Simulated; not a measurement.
# Run report: W₁₆F, nudged elastic band (part 3 of 3)

W₁₆F (slab, 17 atoms in the cell); DFT PBEsol, scalar-relativistic, plane waves, PAW, no spin polarisation; cutoff 420 eV, 3×4×1 k-mesh, Gaussian smearing of 0.1 eV. The input holds or restrains some coordinates. It belongs to a series of runs on one base structure; here: band between the two ends.

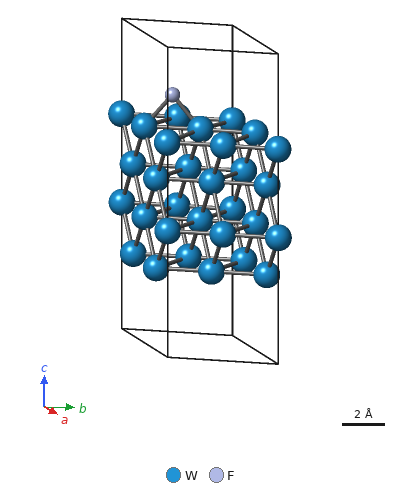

**Figure 1.** The starting structure (ball-and-stick view of the cell of the calculation, with the vacuum cut short, seen slightly off an axis). An atom can appear more than once, as a periodic image.

**Output, continued**
```
--- NEB band (9 images, 8 band iterations, 694 SCF iterations) ---
  forward barrier  = 0.145495 eV
  backward barrier = 0.145495 eV
  lagrangian_above_aufbau_ev (what the smearing adds, to first order; not taken off the barriers): saddle image -0.019492 eV, end points -0.022713 and -0.022713 eV
  climbing image's point = a first-order saddle point (lowest curvatures found: -1.42 and 0.31 eV/Å²)
  energies are F+E_penalty+E_count in eV, relative to image 0
  image     s (Å)  Δ vs image 0  max|band force component| (eV/Å)
      0    0.0000      0.000000                                 —
      1    0.4108      0.100276                          6.070e-3
      2    0.8214      0.128311                          9.482e-3
      3    1.2319      0.033580                          5.610e-3
      4    1.6422      0.006368                          7.318e-3
      5    2.0524      0.070470                          1.220e-2
  *   6    2.4625      0.145495                          2.258e-2
      7    2.8027      0.064504                          1.575e-2
      8    3.1429      0.000000                                 —
  saddle-point geometry (image 6):
  cell:  # Å, volume = 528.2495 Å³
    - [6.32, 0.0, 0.0]
    - [3.16, 4.468915, 0.0]
    - [0.0, 0.0, 18.703372]
  atoms:
    - { symbol: W, position: [-0.24999999999999997, 0.49999999999999994, 0.053466299999999994] }
    - { symbol: W, position: [0.24999999999999997, 0.49999999999999994, 0.053466299999999994] }
    - { symbol: W, position: [-0.24999999999999997, 0.9999999999999999, 0.053466299999999994] }
    - { symbol: W, position: [0.25000000000000006, 0.9999999999999999, 0.053466299999999994] }
    - { symbol: W, position: [0.00013599408016423906, -0.00037034089711361645, 0.16915216505447836] }
    - { symbol: W, position: [0.5001150153908153, -0.0002791107367388556, 0.1692223248838173] }
    - { symbol: W, position: [5.6058959105986794e-5, 0.5009232460050987, 0.16989753506878252] }
    - { symbol: W, position: [0.5005583566414348, 0.49989073334412765, 0.16920227849896052] }
    - { symbol: W, position: [-0.24991887773673954, 0.49942808198339705, 0.28877834119532536] }
    - { symbol: W, position: [0.2508518137426043, 0.49871826458556245, 0.2886840953227984] }
    - { symbol: W, position: [-0.252951665278497, 1.0058558165267, 0.2892620654977231] }
    - { symbol: W, position: [0.25289309896399176, 0.9952700926285273, 0.28921423053231493] }
    - { symbol: W, position: [-0.0024004884331899562, 0.007906114724783052, 0.40231079283575233] }
    - { symbol: W, position: [0.4972273051038462, 0.0076830841229932065, 0.4039408584855282] }
    - { symbol: W, position: [0.0023087307709707128, 0.5016501892271278, 0.40255167446475004] }
    - { symbol: W, position: [0.5061173903382565, 0.49344600248079107, 0.4112699250766776] }
    - { symbol: F, position: [0.4629306003250569, 0.6725873321296351, 0.504960019124868] }
```

**The last band as extended XYZ (Å, eV, eV/Å)**
```
17
Lattice="6.3200 0.0000 0.0000 3.1600 4.4689 0.0000 0.0000 0.0000 18.7034" Properties=species:S:1:pos:R:3:forces:R:3 image=0 energy=-164894.14164
W     0.0000    2.2345    1.0000    0.0352  -0.0621  -0.0073
W     3.1600    2.2345    1.0000    0.1034  -0.0353   0.0065
W     1.5800    4.4689    1.0000   -0.0953   0.0393   0.0081
W     4.7400    4.4689    1.0000   -0.0276   0.0683  -0.0067
W     0.0039    0.0049    3.1689   -0.0077   0.0119  -0.0028
W     3.1649   -0.0009    3.1667   -0.0092  -0.0064  -0.0041
W     1.5789    2.2305    3.1689    0.0129  -0.0019  -0.0015
W     4.7384    2.2376    3.1664    0.0101  -0.0020   0.0029
W     0.0009    2.2535    5.4080   -0.0113   0.0054  -0.0065
W     3.1637    2.2255    5.4042   -0.0049  -0.0083   0.0000
W     1.5824    4.4818    5.4036   -0.0005   0.0004   0.0108
W     4.7456    4.4531    5.4080   -0.0001  -0.0063  -0.0053
W     0.0296   -0.0263    7.5247   -0.0054  -0.0047  -0.0048
W     3.1822   -0.0295    7.6193    0.0014   0.0028   0.0081
W     1.5575    2.2658    7.5251    0.0005   0.0022  -0.0087
W     4.7247    2.2674    7.6192   -0.0021   0.0013   0.0086
F     3.9502    1.1216    9.2353    0.0005  -0.0046   0.0027
17
Lattice="6.3200 0.0000 0.0000 3.1600 4.4689 0.0000 0.0000 0.0000 18.7034" Properties=species:S:1:pos:R:3:forces:R:3 image=1 energy=-164894.04137
W     0.0000    2.2345    1.0000    0.0176  -0.0473   0.0063
W     3.1600    2.2345    1.0000    0.1024  -0.0290   0.0252
W     1.5800    4.4689    1.0000   -0.0732   0.0416   0.0090
W     4.7400    4.4689    1.0000   -0.0324   0.0864   0.0413
W     0.0044    0.0061    3.1688    0.0064   0.0072   0.0073
W     3.1643    0.0028    3.1683    0.0065   0.0034   0.0054
W     1.5807    2.2336    3.1748    0.0051   0.0053  -0.0039
W     4.7401    2.2383    3.1673    0.0045   0.0050   0.0033
W     0.0031    2.2539    5.4094    0.0049   0.0218   0.0163
W     3.1680    2.2384    5.4070    0.0104   0.0034   0.0097
W     1.5833    4.4926    5.4112    0.0092   0.0052   0.0020
W     4.7469    4.4550    5.4128    0.0073   0.0200   0.0026
W     0.0105   -0.0309    7.5303    0.0277   0.0044   0.0098
W     3.1838   -0.0076    7.5960    0.0428   0.0374   0.0602
W     1.5674    2.2417    7.5319    0.0087   0.0196   0.0026
W     4.7360    2.2959    7.6603    0.0189   0.0570  -0.0535
F     4.2926    1.3080    9.3424   -0.1667  -0.2413  -0.1438
17
Lattice="6.3200 0.0000 0.0000 3.1600 4.4689 0.0000 0.0000 0.0000 18.7034" Properties=species:S:1:pos:R:3:forces:R:3 image=2 energy=-164894.01333
W     0.0000    2.2345    1.0000   -0.0245  -0.0360  -0.0747
W     3.1600    2.2345    1.0000    0.0609  -0.0734  -0.0760
W     1.5800    4.4689    1.0000   -0.0243  -0.0270   0.0403
W     4.7400    4.4689    1.0000   -0.0368   0.0890   0.0623
W    -0.0022   -0.0024    3.1598   -0.0020  -0.0036  -0.0040
W     3.1578   -0.0018    3.1621   -0.0021  -0.0016  -0.0024
W     1.5748    2.2275    3.1786   -0.0026  -0.0029   0.0007
W     4.7351    2.2314    3.1625   -0.0020  -0.0051  -0.0025
W    -0.0038    2.2289    5.3925   -0.0039  -0.0097  -0.0067
W     3.1551    2.2321    5.3961   -0.0060  -0.0028  -0.0040
W     1.5720    4.4865    5.4079   -0.0058  -0.0012  -0.0006
W     4.7354    4.4315    5.4068   -0.0068  -0.0099  -0.0046
W    -0.0166   -0.0401    7.5193   -0.0052  -0.0099  -0.0048
W     3.1379   -0.0497    7.5325   -0.0167  -0.0169  -0.0247
W     1.5558    2.2174    7.5265   -0.0019  -0.0121  -0.0036
W     4.7142    2.2346    7.7189   -0.0084  -0.0163   0.0297
F     4.4890    1.5916    9.5148    0.0883   0.1396   0.0755
17
Lattice="6.3200 0.0000 0.0000 3.1600 4.4689 0.0000 0.0000 0.0000 18.7034" Properties=species:S:1:pos:R:3:forces:R:3 image=3 energy=-164894.10807
W     0.0000    2.2345    1.0000   -0.0459  -0.0158  -0.1051
W     3.1600    2.2345    1.0000    0.0218  -0.0711  -0.1105
W     1.5800    4.4689    1.0000    0.0019  -0.1101   0.0769
W     4.7400    4.4689    1.0000   -0.0378   0.0834   0.0837
W    -0.0060   -0.0078    3.1536    0.0001  -0.0020  -0.0030
W     3.1543   -0.0071    3.1574   -0.0004  -0.0015  -0.0021
W     1.5734    2.2252    3.1793   -0.0004  -0.0013  -0.0007
W     4.7334    2.2265    3.1593    0.0000  -0.0039  -0.0019
W    -0.0053    2.2133    5.3849   -0.0027  -0.0065  -0.0032
W     3.1456    2.2243    5.3880   -0.0045  -0.0032  -0.0015
W     1.5673    4.4860    5.4049   -0.0044   0.0001   0.0021
W     4.7303    4.4155    5.4025   -0.0051  -0.0070  -0.0029
W    -0.0161   -0.0361    7.5112    0.0031  -0.0026  -0.0026
W     3.1334   -0.0463    7.5059    0.0017   0.0012  -0.0126
W     1.5588    2.2078    7.5221    0.0048  -0.0059  -0.0014
W     4.7166    2.2003    7.7818   -0.0004  -0.0098   0.0264
F     4.6378    1.9417    9.6440    0.0683   0.1559   0.0582
17
Lattice="6.3200 0.0000 0.0000 3.1600 4.4689 0.0000 0.0000 0.0000 18.7034" Properties=species:S:1:pos:R:3:forces:R:3 image=4 energy=-164894.13528
W     0.0000    2.2345    1.0000   -0.0283   0.0466  -0.1012
W     3.1600    2.2345    1.0000    0.0382  -0.0107  -0.0997
W     1.5800    4.4689    1.0000    0.0277  -0.0926   0.0988
W     4.7400    4.4689    1.0000   -0.0164   0.1175   0.0953
W     0.0019    0.0043    3.1532    0.0007  -0.0004   0.0001
W     3.1619    0.0041    3.1573    0.0007  -0.0006  -0.0012
W     1.5821    2.2391    3.1802    0.0010  -0.0013   0.0007
W     4.7420    2.2389    3.1594    0.0013  -0.0013   0.0006
W     0.0088    2.2366    5.3872   -0.0020   0.0017  -0.0003
W     3.1584    2.2491    5.3866   -0.0021   0.0016  -0.0006
W     1.5824    4.5154    5.4047   -0.0027  -0.0034  -0.0009
W     4.7454    4.4406    5.4054   -0.0024  -0.0039   0.0006
W     0.0042    0.0146    7.5120    0.0018  -0.0015   0.0003
W     3.1675    0.0163    7.5044    0.0002   0.0026  -0.0006
W     1.5858    2.2472    7.5230    0.0005  -0.0067   0.0006
W     4.7466    2.2506    7.8036   -0.0033  -0.0085   0.0099
F     4.7616    2.3066    9.6786   -0.0147  -0.0393  -0.0023
17
Lattice="6.3200 0.0000 0.0000 3.1600 4.4689 0.0000 0.0000 0.0000 18.7034" Properties=species:S:1:pos:R:3:forces:R:3 image=5 energy=-164894.07117
W     0.0000    2.2345    1.0000   -0.0326   0.0741  -0.1063
W     3.1600    2.2345    1.0000    0.0399   0.0224  -0.1012
W     1.5800    4.4689    1.0000    0.0362  -0.0871   0.0739
W     4.7400    4.4689    1.0000    0.0038   0.0813   0.0643
W     0.0048    0.0057    3.1554    0.0001   0.0084  -0.0079
W     3.1645    0.0047    3.1586    0.0027   0.0089  -0.0042
W     1.5863    2.2434    3.1791    0.0001  -0.0038  -0.0057
W     4.7461    2.2409    3.1602   -0.0001   0.0012  -0.0047
W     0.0112    2.2414    5.3898    0.0059   0.0115   0.0037
W     3.1643    2.2499    5.3858    0.0107   0.0226   0.0004
W     1.5881    4.5175    5.4033    0.0057   0.0066  -0.0108
W     4.7513    4.4523    5.4054    0.0047  -0.0039   0.0058
W     0.0158    0.0392    7.5126    0.0110   0.0145  -0.0032
W     3.1883    0.0519    7.5123    0.0047   0.0213  -0.0302
W     1.6029    2.2596    7.5231   -0.0007  -0.0001  -0.0055
W     4.7655    2.2617    7.7578    0.0054   0.0225   0.0351
F     4.8964    2.6780    9.5994   -0.0976  -0.2005   0.0966
17
Lattice="6.3200 0.0000 0.0000 3.1600 4.4689 0.0000 0.0000 0.0000 18.7034" Properties=species:S:1:pos:R:3:forces:R:3 image=6 energy=-164893.99615
W     0.0000    2.2345    1.0000   -0.0828   0.0572  -0.0349
W     3.1600    2.2345    1.0000    0.0090   0.0430  -0.0402
W     1.5800    4.4689    1.0000    0.0367  -0.0912   0.0541
W     4.7400    4.4689    1.0000    0.0445  -0.0122   0.0207
W    -0.0003   -0.0017    3.1637   -0.0019   0.0015   0.0017
W     3.1598   -0.0012    3.1650   -0.0014   0.0015   0.0013
W     1.5833    2.2386    3.1777   -0.0015  -0.0019  -0.0027
W     4.7432    2.2340    3.1647   -0.0012   0.0018  -0.0014
W    -0.0013    2.2319    5.4011    0.0018   0.0000   0.0024
W     3.1613    2.2287    5.3994    0.0028   0.0021   0.0033
W     1.5798    4.4951    5.4102    0.0013  -0.0045  -0.0075
W     4.7433    4.4478    5.4093    0.0025  -0.0034   0.0008
W     0.0098    0.0353    7.5246   -0.0061   0.0164   0.0085
W     3.1668    0.0343    7.5551    0.0011   0.0053  -0.0011
W     1.5998    2.2418    7.5291   -0.0043   0.0052  -0.0022
W     4.7580    2.2052    7.6921    0.0046  -0.0231  -0.0038
F     5.0511    3.0057    9.4445   -0.0051   0.0023   0.0009
17
Lattice="6.3200 0.0000 0.0000 3.1600 4.4689 0.0000 0.0000 0.0000 18.7034" Properties=species:S:1:pos:R:3:forces:R:3 image=7 energy=-164894.07714
W     0.0000    2.2345    1.0000   -0.1029   0.0163   0.0403
W     3.1600    2.2345    1.0000   -0.0268   0.0426   0.0214
W     1.5800    4.4689    1.0000    0.0265  -0.0848   0.0337
W     4.7400    4.4689    1.0000    0.0799  -0.0524   0.0081
W    -0.0060   -0.0082    3.1699   -0.0100  -0.0069   0.0149
W     3.1540   -0.0041    3.1690   -0.0108   0.0026   0.0032
W     1.5776    2.2337    3.1737   -0.0057  -0.0047  -0.0111
W     4.7383    2.2290    3.1682   -0.0049  -0.0032   0.0006
W    -0.0102    2.2308    5.4083   -0.0084  -0.0074   0.0101
W     3.1553    2.2097    5.4119   -0.0124  -0.0209   0.0196
W     1.5707    4.4783    5.4129   -0.0065  -0.0168   0.0017
W     4.7333    4.4449    5.4118    0.0044  -0.0080  -0.0046
W    -0.0200    0.0293    7.5314   -0.0486  -0.0029   0.0117
W     3.1255    0.0001    7.6098   -0.0599  -0.0400   0.0582
W     1.5889    2.2212    7.5326   -0.0062  -0.0278  -0.0010
W     4.7378    2.1654    7.6481   -0.0129  -0.0373  -0.0510
F     5.2335    3.2281    9.3020    0.2054   0.2517  -0.1557
17
Lattice="6.3200 0.0000 0.0000 3.1600 4.4689 0.0000 0.0000 0.0000 18.7034" Properties=species:S:1:pos:R:3:forces:R:3 image=8 energy=-164894.14164
W     0.0000    2.2345    1.0000   -0.0953   0.0393   0.0081
W     3.1600    2.2345    1.0000   -0.0276   0.0683  -0.0067
W     1.5800    4.4689    1.0000    0.0352  -0.0621  -0.0073
W     4.7400    4.4689    1.0000    0.1034  -0.0353   0.0065
W    -0.0011   -0.0039    3.1689    0.0129  -0.0019  -0.0015
W     3.1584    0.0031    3.1664    0.0101  -0.0020   0.0029
W     1.5839    2.2394    3.1689   -0.0077   0.0119  -0.0028
W     4.7449    2.2336    3.1667   -0.0092  -0.0064  -0.0041
W     0.0024    2.2473    5.4036   -0.0005   0.0004   0.0108
W     3.1656    2.2187    5.4080   -0.0001  -0.0063  -0.0053
W     1.5809    4.4879    5.4080   -0.0113   0.0054  -0.0065
W     4.7437    4.4599    5.4042   -0.0049  -0.0083   0.0000
W    -0.0225    0.0314    7.5251    0.0005   0.0022  -0.0087
W     3.1447    0.0329    7.6192   -0.0021   0.0013   0.0086
W     1.6096    2.2082    7.5247   -0.0054  -0.0047  -0.0048
W     4.7622    2.2049    7.6193    0.0014   0.0028   0.0081
F     5.5302    3.3561    9.2353    0.0005  -0.0046   0.0027
```

This output came from the following input.

**Input**
```yaml
crystal:
  lattice:
    - [6.32, 0.0, 0.0]
    - [3.16, 4.468915, 0.0]
    - [0.0, 0.0, 18.703372]
  atoms:
    - { symbol: W, position: [-0.25, 0.5, 0.0534663] }
    - { symbol: W, position: [0.25, 0.5, 0.0534663] }
    - { symbol: W, position: [-0.25, 1.0, 0.0534663] }
    - { symbol: W, position: [0.25, 1.0, 0.0534663] }
    - { symbol: W, position: [7.167e-05, 0.00110122, 0.16942968] }
    - { symbol: W, position: [0.50087277, -0.00020277, 0.16931264] }
    - { symbol: W, position: [0.0002637, 0.49912391, 0.16943119] }
    - { symbol: W, position: [0.49939516, 0.50069636, 0.1692958] }
    - { symbol: W, position: [-0.25198103, 0.50425588, 0.28914529] }
    - { symbol: W, position: [0.25159055, 0.49799018, 0.28894283] }
    - { symbol: W, position: [-0.25106354, 1.00287943, 0.28891308] }
    - { symbol: W, position: [0.25265687, 0.99647209, 0.28914574] }
    - { symbol: W, position: [0.00763011, -0.00588489, 0.40232036] }
    - { symbol: W, position: [0.50681489, -0.00660914, 0.40737446] }
    - { symbol: W, position: [-0.00706619, 0.50702294, 0.40233726] }
    - { symbol: W, position: [0.4938897, 0.50736715, 0.40736914] }
    - { symbol: F, position: [0.49954535, 0.25098232, 0.49377925] }
basis:
  ecutwfc: 420.0
kpoints:
  mp_grid: { grid: [3, 4, 1] }
hamiltonian:
  xc: pbesol
scf:
  occupations: { method: gaussian, width: 0.1 }
  lower_state_search: "off"
neb:
  images: 7
  f_tol: 0.05
  initial_path: linear
  max_iterations: 42
  constraints: [{ sites: [0, 1, 2, 3] }]
  final_atoms:
    - { symbol: W, position: [-0.25, 0.5, 0.0534663] }
    - { symbol: W, position: [0.25, 0.5, 0.0534663] }
    - { symbol: W, position: [-0.25, 1.0, 0.0534663] }
    - { symbol: W, position: [0.25, 1.0, 0.0534663] }
    - { symbol: W, position: [0.00026371, -0.00087611, 0.16943119] }
    - { symbol: W, position: [0.49939517, 0.00069634, 0.1692958] }
    - { symbol: W, position: [7.168e-05, 0.5011012, 0.16942968] }
    - { symbol: W, position: [0.50087278, 0.49979721, 0.16931264] }
    - { symbol: W, position: [-0.25106353, 0.50287941, 0.28891308] }
    - { symbol: W, position: [0.25265688, 0.49647207, 0.28914574] }
    - { symbol: W, position: [-0.25198102, 1.00425586, 0.28914529] }
    - { symbol: W, position: [0.25159056, 0.99799016, 0.28894283] }
    - { symbol: W, position: [-0.00706618, 0.00702292, 0.40233726] }
    - { symbol: W, position: [0.49388971, 0.00736713, 0.40736914] }
    - { symbol: W, position: [0.00763012, 0.49411509, 0.40232036] }
    - { symbol: W, position: [0.5068149, 0.49339084, 0.40737446] }
    - { symbol: F, position: [0.49954536, 0.7509823, 0.49377925] }
  order_check: true
```

Launch command:
```bash
dft run input.yaml --threads 4 --pin off --max-ram 10240MiB --backend cpu --events-out ev --progress --plain --runs-dir out
```

**Key numbers**

```json
{"quantity": "outcome", "value": "converged under the restraints of the input"}
{"quantity": "highest image above the start", "value": "0.145 eV"}
{"quantity": "highest image above the end", "value": "0.145 eV"}
{"quantity": "electrons treated", "value": "231"}
{"quantity": "hardware", "value": "4 threads of AMD EPYC (Zen 3), 16 GiB of memory available, shared host"}
{"quantity": "wall time", "value": "19 min (CPU time 67 min)"}
{"quantity": "peak memory", "value": "4.7 GiB"}
```

**Notes**

Spin–orbit coupling is left out, which matters for W. The cell holds an odd number of electrons but the run has no spin polarisation.
